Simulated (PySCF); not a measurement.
**Spin–spin coupling calculation of C6H8O2**

The run: spin–spin coupling calculation of C6H8O2. Method and program: B3LYP/6-31G* H:pcJ-1 indirect spin-spin coupling, non-relativistic, gas phase (PySCF 2.14.0).

The geometry comes from this level: GFN2-xTB.

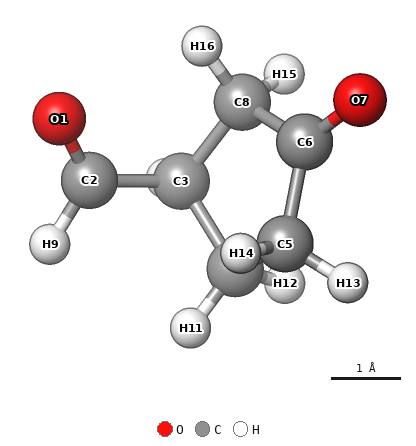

Figure 1. The input geometry (ball-and-stick view, seen at a tilt; atoms are numbered from 1 in the order of the input). Bond lengths as drawn: C–C 1.51 to 1.54 Å, C–H 1.09 to 1.11 Å and C–O 1.20 Å.

The input
```
{"job": {"xc": "B3LYP", "basis": {"default": "6-31G*", "H": "pcJ-1"}, "nuclei": ["H", "F", "P", "Si", "B"], "kind": "j"}, "charge": 0, "multiplicity": 1}
O      2.242643    -0.268633     1.334272
C      1.886666     0.150599     0.271668
C      0.723298    -0.370274    -0.538303
C     -0.203522     0.780812    -0.964432
C     -1.155855     0.937760     0.215638
C     -1.308354    -0.458016     0.788091
O     -2.188367    -0.826887     1.514769
C     -0.161196    -1.307788     0.281284
H      2.420844     0.985831    -0.224753
H      1.161705    -0.861515    -1.412821
H      0.349652     1.693594    -1.184237
H     -0.760323     0.494175    -1.857554
H     -2.121263     1.366669    -0.047549
H     -0.713498     1.560035     0.997878
H     -0.563044    -2.130679    -0.310548
H      0.383016    -1.736739     1.125187
```

The first line tells a small driver script what to run in PySCF; the rest is the geometry in Å.

Command:
```bash
OMP_NUM_THREADS=1 python <driver script> task.json out
```

What the program printed
```
coarse grid: 13648 points
cycle   1  E = -383.6978254376  dE =  1.359e+00  |g| = 1.119e+00  |ddm| = 3.692e+00
cycle   2  E = -382.6919057641  dE =  1.006e+00  |g| = 2.487e+00  |ddm| = 3.522e+00
cycle   3  E = -383.9424619149  dE = -1.251e+00  |g| = 2.411e-01  |ddm| = 2.773e+00
cycle   4  E = -383.9550390460  dE = -1.258e-02  |g| = 1.044e-01  |ddm| = 3.387e-01
cycle   5  E = -383.9576184127  dE = -2.579e-03  |g| = 1.608e-02  |ddm| = 1.080e-01
cycle   6  E = -383.9576718013  dE = -5.339e-05  |g| = 5.510e-03  |ddm| = 1.504e-02
cycle   7  E = -383.9576781501  dE = -6.349e-06  |g| = 1.955e-03  |ddm| = 6.735e-03
final grid: 132640 points
cycle   8  E = -383.8925829453  dE = -3.299e-05  |g| = 8.893e-03  |ddm| = 2.601e-02
cycle   9  E = -383.8925345233  dE =  4.842e-05  |g| = 1.777e-02  |ddm| = 2.195e-02
cycle  10  E = -383.8926001067  dE = -6.558e-05  |g| = 2.220e-03  |ddm| = 1.550e-02
cycle  11  E = -383.8926011425  dE = -1.036e-06  |g| = 2.028e-04  |ddm| = 2.035e-03
cycle  12  E = -383.8926011465  dE = -3.949e-09  |g| = 1.618e-04  |ddm| = 2.922e-04
cycle  13  E = -383.8926011511  dE = -4.662e-09  |g| = 5.895e-05  |ddm| = 1.441e-04
cycle  14  E = -383.8926011518  dE = -6.590e-10  |g| = 1.181e-05  |ddm| = 5.956e-05
```

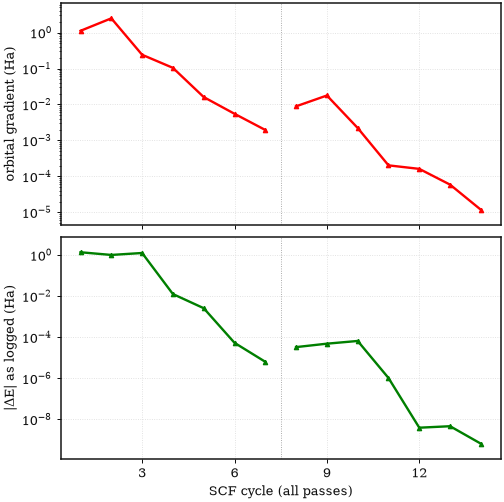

Figure 2. Convergence of the self-consistent field: orbital gradient and size of the energy change against the SCF cycle. The dotted line marks the change from a coarse to the final integration grid. The first 7 cycles use a coarse grid, the final grid takes over at cycle 8, and the field converges after 14 cycles in all.

```
converged SCF energy = -383.8926011518

Indirect spin-spin couplings (Hz)
  i      j    bonds     total        FC       PSO       DSO        SD
  8 H    9 H    3      0.113     0.103     0.354    -0.344         -
  8 H   10 H    4      0.477    -0.187    -1.315     1.978         -
  8 H   11 H    4     -0.459    -0.186     0.794    -1.067         -
  8 H   12 H    5     -0.353    -0.059     0.803    -1.097         -
  8 H   14 H    4      1.060     1.553     1.236    -1.729         -
  8 H   15 H    4     -0.229     0.411     1.075    -1.715         -
  9 H   10 H    3      0.615     0.812     0.692    -0.890         -
  9 H   11 H    3     10.906    10.695    -0.191     0.402         -
  9 H   12 H    4      0.584     1.068     1.225    -1.709         -
  9 H   13 H    4     -1.227    -0.695     1.307    -1.838         -
  9 H   14 H    3     10.105     9.892    -0.257     0.471         -
  9 H   15 H    3      0.985     1.331     0.873    -1.219         -
 10 H   11 H    2    -13.677   -13.377     1.777    -2.077         -
 10 H   12 H    3      0.279     0.615     0.764    -1.100         -
 10 H   13 H    3     10.013     9.872    -0.112     0.254         -
 10 H   14 H    4     -1.113    -0.583     1.289    -1.818         -
 10 H   15 H    4      1.465     1.981     1.227    -1.743         -
 11 H   12 H    3      8.776     8.673    -0.063     0.166         -
 11 H   13 H    3     13.933    14.746     1.743    -2.556         -
 11 H   15 H    4     -1.021    -0.483     1.294    -1.832         -
 12 H   13 H    2    -19.525   -19.342     1.789    -1.971         -
 12 H   14 H    4      1.161     1.569     0.845    -1.253         -
 12 H   15 H    4     -1.928    -1.311     1.312    -1.929         -
 13 H   14 H    4     -1.940    -1.314     1.348    -1.974         -
 13 H   15 H    4      0.726     0.915     0.370    -0.560         -
 14 H   15 H    2    -21.736   -21.622     1.657    -1.771         -
```

Results in brief

| quantity | value |
| --- | --- |
| outcome | converged |
| total energy | −383.892601 hartree |
| HOMO | −6.67 eV |
| LUMO | −1.01 eV |
| dipole moment | 4.09 D |
| hardware | 1 CPU thread, shared host |
| wall time | 19 s |
| peak memory | 1.1 GiB |

Hardware: one thread of Intel Xeon 6975P-C. The machine was shared with other jobs.
